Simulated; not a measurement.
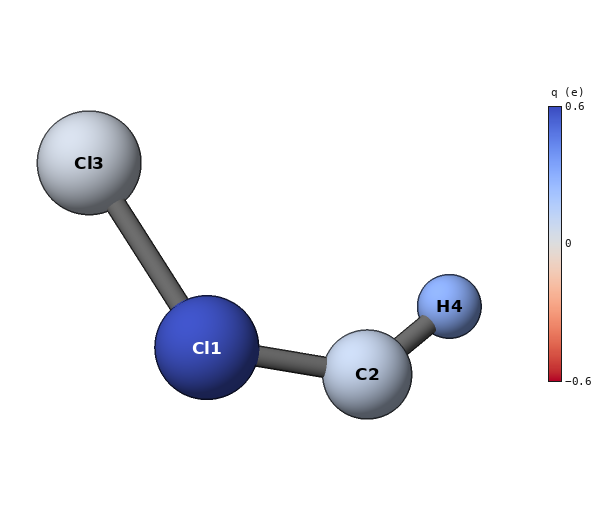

Atoms are coloured by their Mulliken charges. Charge +1, singlet. The geometry was computed by an optimisation with PBE0-D4/def2-TZVP. No frequency run is at hand to confirm it as a minimum. Method: RKS PBE0-D4/def2-TZVP.

Which atom carries the highest charge (most positive or least negative)?

Cl1 (0.58 e).

And the lowest?

Cl3 (0.05 e).

List the Mulliken charges.

| atom | value (e) |
| --- | --- |
| Cl1 | 0.58 |
| C2 | 0.09 |
| Cl3 | 0.05 |
| H4 | 0.29 |

Mulliken values depend strongly on the basis set and can even reverse the polarity of a bond.

Timing: the PBE0-D4/def2-TZVP run behind this (4 atoms in its input) took 13 s (wall time) on 2 threads of Arm Neoverse V1. The host was shared with other jobs. The program was a development build.
